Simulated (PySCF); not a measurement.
C₁₂H₁₆MoO₂: geometry relaxation (part 4 of 4)

The same run, continued: C₁₂H₁₆MoO₂ (Mo(C5H4Me)2(OH)2); PBE0-D3(BJ)/def2-SVP geometry optimisation, gas phase (PySCF 2.14.0). The run did not end well. It belongs to a series of runs on one base structure; here: ligand (both): Cl to OH.

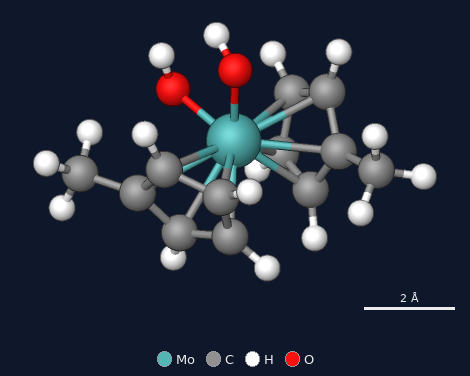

Figure 1. The geometry at step 37 of the log (ball-and-stick view, seen at a tilt).

### Trajectory as extended XYZ, continued
```
31
Properties=species:S:1:pos:R:3:forces:R:3 step=32 energy=-18625.74801
Mo    0.2833    0.1725   -0.1267    0.0600   0.0188   0.0764
C    -0.5395    1.2383    1.9615    0.7723   0.2793   0.3152
C    -0.3057    2.6674    2.2768    0.0172   0.0298  -0.0054
C    -1.6085    0.7229    1.2295   -0.4104  -0.2250  -0.1748
C    -1.4105   -0.6885    1.1067   -0.0073  -0.2589  -0.0731
C    -0.1659   -1.0421    1.7058   -0.1124  -0.2387  -0.0935
C     0.3875    0.1746    2.1899   -0.2706   0.3348   0.0228
H     0.3951    3.0564    1.5148    0.0141   0.0058  -0.0098
H     0.1349    2.7916    3.2761    0.0085   0.0040  -0.0043
H    -1.2351    3.2489    2.2163   -0.0147   0.0012   0.0208
H    -2.4700    1.2882    0.8771    0.0170   0.0058  -0.0065
H    -2.1393   -1.3948    0.7198    0.0128  -0.0106  -0.0342
H     0.2527   -2.0370    1.8387   -0.0309  -0.0199  -0.0282
H     1.3661    0.2726    2.6545   -0.0121   0.0554  -0.0264
C    -0.0795   -1.5695   -1.6544   -0.2883  -0.1948   0.1180
C    -0.0779   -3.0252   -1.3344   -0.0057  -0.0464   0.0181
C    -1.1993   -0.6665   -1.6193   -0.0369   0.0313   0.0802
C    -0.7955    0.6239   -2.0787    0.0143  -0.0166   0.0072
C     0.5803    0.5090   -2.4268   -0.0116  -0.4668   0.1013
C     0.9909   -0.8276   -2.1770    0.3459   0.6828  -0.2777
H     0.9262   -3.3530   -1.0312   -0.0022   0.0039   0.0162
H    -0.3807   -3.6253   -2.2091   -0.0028   0.0070  -0.0027
H    -0.7740   -3.2633   -0.5170   -0.0056   0.0010   0.0060
H    -2.2152   -0.9434   -1.3523   -0.0201   0.0097  -0.0278
H    -1.4266    1.4999   -2.2035    0.0070   0.0349  -0.0065
H     1.2232    1.3320   -2.7285    0.0106  -0.0343  -0.0032
H     2.0167   -1.1830   -2.2401    0.0015  -0.0205  -0.0187
O     1.1076    1.9960   -0.1849   -0.0405   0.0276   0.0479
H     2.0156    1.9749    0.1477    0.0009  -0.0061  -0.0318
O     2.1942   -0.3463    0.1877   -0.0483   0.0190  -0.0002
H     2.7876    0.3858   -0.0254    0.0383  -0.0136  -0.0056
31
Properties=species:S:1:pos:R:3:forces:R:3 step=34 energy=-18625.76552
Mo    0.2988    0.1728   -0.1191   -0.0434  -0.0059   0.0251
C    -0.5706    1.2695    1.9342    0.1181   0.0935  -0.0262
C    -0.3562    2.7091    2.2155    0.0090   0.0044  -0.0007
C    -1.6339    0.7121    1.2000   -0.0338  -0.0434  -0.0161
C    -1.4085   -0.6994    1.1009   -0.0199  -0.0248  -0.0025
C    -0.1677   -1.0191    1.7204    0.0142  -0.0244  -0.0027
C     0.3584    0.2250    2.1893   -0.0489  -0.0320   0.0477
H     0.3168    3.0938    1.4255   -0.0008   0.0004  -0.0016
H     0.1170    2.8592    3.1962   -0.0002  -0.0008  -0.0019
H    -1.2987    3.2716    2.1798   -0.0063   0.0008   0.0047
H    -2.4962    1.2572    0.8189    0.0066   0.0063  -0.0012
H    -2.1151   -1.4244    0.7069    0.0057  -0.0006  -0.0153
H     0.2661   -2.0043    1.8747   -0.0119  -0.0072  -0.0101
H     1.3300    0.3523    2.6611    0.0044   0.0073  -0.0147
C    -0.0702   -1.5915   -1.6264   -0.0114  -0.0216   0.0257
C    -0.0914   -3.0411   -1.2791    0.0013  -0.0221  -0.0008
C    -1.1769   -0.6715   -1.6165   -0.0109   0.0124   0.0308
C    -0.7484    0.6051   -2.0907   -0.0508  -0.0029   0.0346
C     0.6278    0.4613   -2.4213    0.0670  -0.1080  -0.0009
C     1.0227   -0.8660   -2.1518    0.0561   0.1392  -0.0574
H     0.9050   -3.3759   -0.9584   -0.0031   0.0003   0.0094
H    -0.3936   -3.6532   -2.1456    0.0014   0.0021   0.0004
H    -0.7989   -3.2551   -0.4647   -0.0055   0.0027   0.0028
H    -2.2015   -0.9266   -1.3601   -0.0074  -0.0008  -0.0160
H    -1.3607    1.4914   -2.2372    0.0025   0.0111  -0.0040
H     1.2876    1.2669   -2.7325   -0.0079   0.0026  -0.0028
H     2.0436   -1.2375   -2.2037   -0.0056  -0.0123  -0.0041
O     1.1197    1.9957   -0.1893   -0.0281   0.0209   0.0192
H     2.0240    1.9801    0.1532    0.0095  -0.0111  -0.0241
O     2.2035   -0.3429    0.2247   -0.0165   0.0162  -0.0070
H     2.8062    0.3747   -0.0114    0.0166  -0.0024   0.0094
31
Properties=species:S:1:pos:R:3:forces:R:3 step=35 energy=-18625.76806
Mo    0.2927    0.1761   -0.1227   -0.0479   0.0140   0.0103
C    -0.5661    1.2683    1.9375   -0.0039   0.0271  -0.0904
C    -0.3492    2.7067    2.2226    0.0108  -0.0016   0.0064
C    -1.6325    0.7166    1.1970    0.0322  -0.0075   0.0069
C    -1.4123   -0.6960    1.0914   -0.0191   0.0159   0.0282
C    -0.1722   -1.0226    1.7103    0.0195   0.0309   0.0206
C     0.3552    0.2189    2.1897   -0.0159  -0.0860   0.0357
H     0.3031    3.0985    1.4186   -0.0070  -0.0014  -0.0024
H     0.1481    2.8527    3.1919   -0.0018  -0.0015   0.0011
H    -1.2945    3.2658    2.2140   -0.0013   0.0000   0.0032
H    -2.4920    1.2677    0.8185   -0.0013   0.0028  -0.0017
H    -2.1219   -1.4169    0.6952    0.0065   0.0032  -0.0060
H     0.2563   -2.0107    1.8610   -0.0017   0.0009  -0.0028
H     1.3290    0.3425    2.6576    0.0048  -0.0039  -0.0036
C    -0.0626   -1.5974   -1.6231    0.0241   0.0092   0.0183
C    -0.0751   -3.0449   -1.2650   -0.0009  -0.0125  -0.0061
C    -1.1761   -0.6850   -1.6179    0.0045   0.0056   0.0098
C    -0.7558    0.5928   -2.0958   -0.0376  -0.0017   0.0264
C     0.6221    0.4564   -2.4243    0.0630  -0.0389  -0.0135
C     1.0274   -0.8651   -2.1499   -0.0139   0.0364  -0.0214
H     0.9234   -3.3725   -0.9431   -0.0032   0.0027   0.0071
H    -0.3761   -3.6653   -2.1261    0.0024   0.0015  -0.0004
H    -0.7802   -3.2556   -0.4475   -0.0032   0.0007  -0.0021
H    -2.2004   -0.9458   -1.3660   -0.0002  -0.0060  -0.0089
H    -1.3728    1.4755   -2.2463    0.0042  -0.0011  -0.0044
H     1.2766    1.2651   -2.7388   -0.0088   0.0085  -0.0015
H     2.0505   -1.2308   -2.2006   -0.0032  -0.0064   0.0004
O     1.0933    2.0078   -0.2005   -0.0172   0.0154   0.0223
H     1.9973    2.0013    0.1432    0.0117  -0.0099  -0.0286
O     2.2023   -0.3171    0.2266    0.0005   0.0044  -0.0127
H     2.8010    0.4023   -0.0142    0.0038  -0.0006   0.0099
31
Properties=species:S:1:pos:R:3:forces:R:3 step=37 energy=-18625.77169
Mo    0.2801    0.1807   -0.1301   -0.0402  -0.0011   0.0124
C    -0.5370    1.2615    1.9449   -0.0200   0.0000  -0.0303
C    -0.3019    2.6943    2.2441    0.0015  -0.0021   0.0069
C    -1.6158    0.7333    1.2015    0.0156   0.0182   0.0015
C    -1.4209   -0.6820    1.0896    0.0007   0.0128   0.0213
C    -0.1814   -1.0318    1.7003   -0.0219   0.0051   0.0002
C     0.3622    0.1942    2.1947    0.0212  -0.0015  -0.0114
H     0.3167    3.0983    1.4200   -0.0022   0.0015  -0.0002
H     0.2334    2.8228    3.1952    0.0043   0.0000  -0.0023
H    -1.2457    3.2551    2.2834    0.0038  -0.0006   0.0023
H    -2.4679    1.3025    0.8336   -0.0054  -0.0044   0.0010
H    -2.1442   -1.3893    0.6947    0.0027   0.0005  -0.0008
H     0.2285   -2.0293    1.8406    0.0155   0.0082   0.0032
H     1.3432    0.3018    2.6517   -0.0035  -0.0127   0.0147
C    -0.0645   -1.6002   -1.6219    0.0055  -0.0096   0.0373
C    -0.0585   -3.0461   -1.2548   -0.0059   0.0092  -0.0101
C    -1.1895   -0.7021   -1.6115    0.0016   0.0025  -0.0200
C    -0.7884    0.5801   -2.0937    0.0082  -0.0046  -0.0001
C     0.5896    0.4585   -2.4333    0.0153  -0.0007  -0.0022
C     1.0129   -0.8564   -2.1579   -0.0085  -0.0021  -0.0311
H     0.9429   -3.3583   -0.9274   -0.0004   0.0000   0.0021
H    -0.3504   -3.6759   -2.1120    0.0053  -0.0016  -0.0013
H    -0.7632   -3.2587   -0.4372   -0.0019  -0.0023  -0.0062
H    -2.2103   -0.9777   -1.3621    0.0044  -0.0041   0.0126
H    -1.4155    1.4560   -2.2429   -0.0002  -0.0095  -0.0052
H     1.2285    1.2762   -2.7563    0.0057  -0.0006   0.0030
H     2.0383   -1.2141   -2.2173    0.0040   0.0114   0.0048
O     1.0575    2.0224   -0.2259   -0.0109  -0.0018   0.0364
H     1.9704    2.0229    0.0936    0.0101  -0.0004  -0.0271
O     2.1974   -0.2870    0.2131    0.0016  -0.0138  -0.0178
H     2.7918    0.4375   -0.0233   -0.0061   0.0041   0.0062
31
Properties=species:S:1:pos:R:3:forces:R:3 step=38 energy=-18625.77313
Mo    0.2716    0.1832   -0.1346   -0.0314  -0.0117   0.0123
C    -0.5191    1.2601    1.9503   -0.0076   0.0026   0.0010
C    -0.2701    2.6887    2.2589   -0.0024  -0.0026  -0.0016
C    -1.6058    0.7472    1.2063    0.0024   0.0079  -0.0027
C    -1.4268   -0.6701    1.0912    0.0207   0.0130   0.0169
C    -0.1876   -1.0342    1.6961   -0.0380   0.0005  -0.0083
C     0.3678    0.1828    2.1970    0.0202   0.0176  -0.0302
H     0.3289    3.0997    1.4240    0.0014   0.0024   0.0017
H     0.2881    2.8046    3.1983    0.0079   0.0016  -0.0046
H    -1.2104    3.2527    2.3274    0.0019  -0.0004   0.0026
H    -2.4544    1.3265    0.8459   -0.0022  -0.0068   0.0031
H    -2.1587   -1.3695    0.6986   -0.0021   0.0009   0.0004
H     0.2127   -2.0362    1.8315    0.0165   0.0068   0.0028
H     1.3514    0.2786    2.6510   -0.0057  -0.0095   0.0141
C    -0.0672   -1.6030   -1.6205   -0.0129  -0.0239   0.0402
C    -0.0506   -3.0484   -1.2518   -0.0031   0.0122  -0.0074
C    -1.1985   -0.7134   -1.6078   -0.0021   0.0020  -0.0230
C    -0.8085    0.5705   -2.0943    0.0029  -0.0028  -0.0021
C     0.5689    0.4581   -2.4394    0.0094   0.0043  -0.0015
C     1.0024   -0.8533   -2.1629    0.0162   0.0070  -0.0371
H     0.9523   -3.3520   -0.9207    0.0005  -0.0025   0.0014
H    -0.3346   -3.6812   -2.1095    0.0057  -0.0028  -0.0009
H    -0.7562   -3.2655   -0.4364   -0.0032  -0.0023  -0.0048
H    -2.2164   -0.9976   -1.3566    0.0049   0.0010   0.0151
H    -1.4423    1.4411   -2.2442   -0.0038  -0.0041  -0.0036
H     1.1995    1.2804   -2.7667    0.0099  -0.0073   0.0029
H     2.0299   -1.2043   -2.2256    0.0049   0.0129   0.0040
O     1.0382    2.0291   -0.2407   -0.0100  -0.0071   0.0380
H     1.9572    2.0334    0.0612    0.0074   0.0032  -0.0228
O     2.1930   -0.2737    0.2011   -0.0033  -0.0173  -0.0121
H     2.7835    0.4546   -0.0332   -0.0049   0.0054   0.0064
31
Properties=species:S:1:pos:R:3:forces:R:3 step=40 energy=-18625.77533
Mo    0.2530    0.1867   -0.1435   -0.0204  -0.0463   0.0012
C    -0.4757    1.2686    1.9568    0.0007   0.0144   0.0400
C    -0.1894    2.6884    2.2746   -0.0071   0.0001  -0.0098
C    -1.5825    0.7860    1.2179   -0.0063   0.0107   0.0031
C    -1.4409   -0.6354    1.1032    0.0306  -0.0044  -0.0103
C    -0.2030   -1.0296    1.6940   -0.0262  -0.0073  -0.0073
C     0.3825    0.1698    2.1983    0.0133   0.0189  -0.0300
H     0.3563    3.1109    1.4096    0.0020  -0.0021  -0.0001
H     0.4333    2.7795    3.1753    0.0057   0.0003  -0.0039
H    -1.1161    3.2605    2.4191   -0.0016  -0.0006   0.0030
H    -2.4229    1.3858    0.8727   -0.0019  -0.0030   0.0014
H    -2.1926   -1.3175    0.7188   -0.0097   0.0057   0.0051
H     0.1784   -2.0398    1.8231    0.0027   0.0000  -0.0005
H     1.3698    0.2380    2.6495   -0.0019   0.0044  -0.0022
C    -0.0809   -1.6148   -1.6088   -0.0065  -0.0012  -0.0024
C    -0.0466   -3.0583   -1.2358    0.0048   0.0016   0.0052
C    -1.2221   -0.7383   -1.5955   -0.0051  -0.0156  -0.0061
C    -0.8516    0.5451   -2.0975    0.0121   0.0086  -0.0030
C     0.5239    0.4448   -2.4549   -0.0167   0.0213   0.0026
C     0.9744   -0.8585   -2.1718    0.0206   0.0011  -0.0008
H     0.9554   -3.3453   -0.8871   -0.0008  -0.0008   0.0023
H    -0.3050   -3.6976   -2.0968    0.0021  -0.0013   0.0004
H    -0.7630   -3.2848   -0.4325   -0.0034  -0.0006  -0.0003
H    -2.2335   -1.0344   -1.3328    0.0008   0.0076   0.0076
H    -1.4976    1.4056   -2.2526   -0.0041   0.0028   0.0034
H     1.1423    1.2716   -2.7944    0.0083  -0.0090  -0.0032
H     2.0062   -1.1961   -2.2396    0.0006   0.0033  -0.0004
O     1.0044    2.0364   -0.2744    0.0051  -0.0065   0.0054
H     1.9391    2.0477   -0.0257    0.0012   0.0046  -0.0048
O     2.1786   -0.2597    0.1763    0.0025  -0.0134  -0.0088
H     2.7645    0.4741   -0.0520   -0.0014   0.0069   0.0135
```

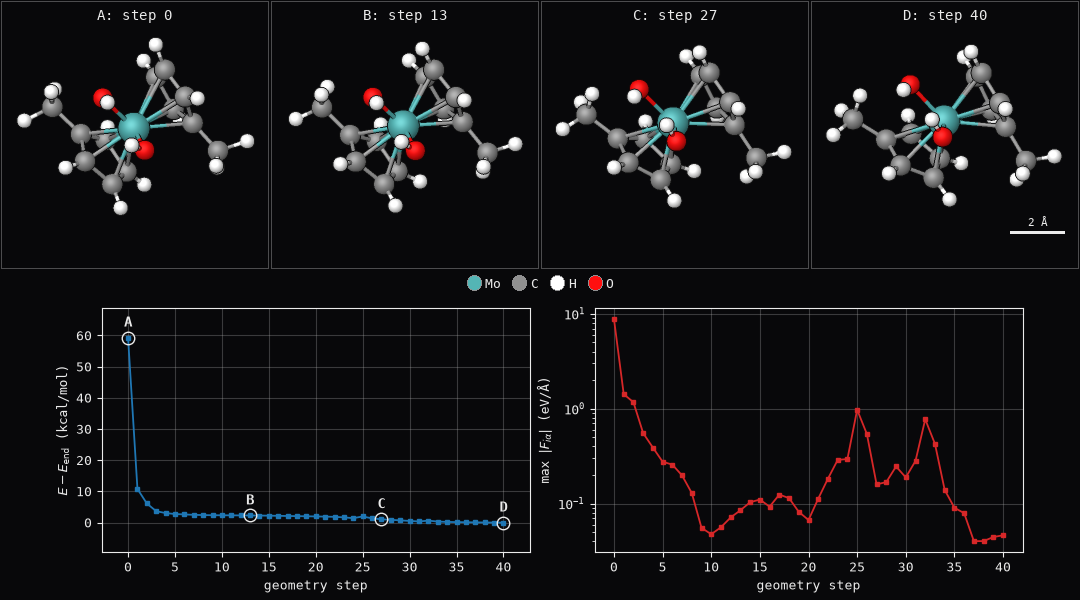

Figure 2. Frames of the relaxation (ball-and-stick view, seen at a tilt) above the curves, on which the letters mark them (steps are counted from 0).

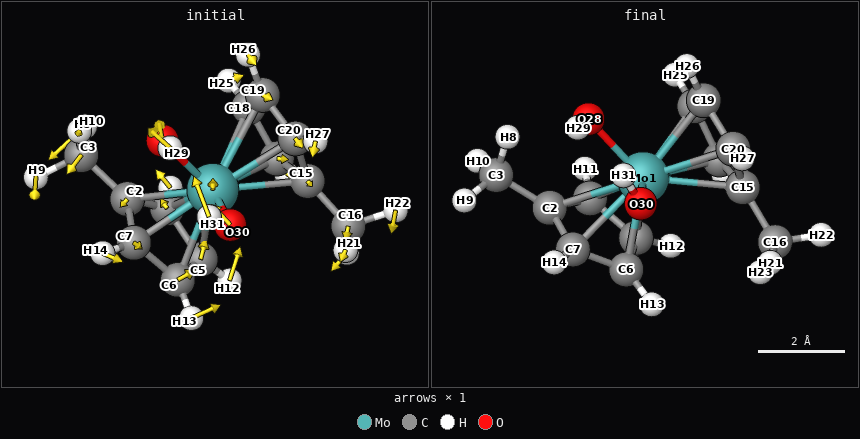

Figure 3. Before (left) and after (right) the relaxation, at one scale (ball-and-stick view, seen at a tilt). The yellow arrows give the displacements, at true length. The relaxation stopped without meeting its thresholds, so the last structure isn't shown to be converged. Over 40 geometry steps the energy falls by 59.3 kcal/mol. Largest force component: 8.8 eV/Å at the start, 0.046 eV/Å at the end. H10 moves most after the best rigid fit: 1.20 Å. Largest moves by element: H 1.20 Å, O 0.91 Å, C 0.66 Å, Mo 0.34 Å. Distances before and after: Mo1–C5 2.448 → 2.258 Å, Mo1–C18 2.463 → 2.273 Å, Mo1–C19 2.499 → 2.341 Å, Mo1–C2 2.316 → 2.472 Å. Among the angles that change: Mo1–C7–H14 133.0° → 117.6°, Mo1–C19–H26 127.8° → 117.3°, Mo1–C20–C19 80.7° → 70.7°. (Atoms are counted from 1 in the order of the input.)

The PBE0-D3(BJ)/def2-SVP geometry optimisation behind this (31 atoms in its input) lasted 95 min of wall time on 2 threads of Intel Xeon at 2.5 GHz, with a peak memory of 3 GiB. The host was shared with other jobs.
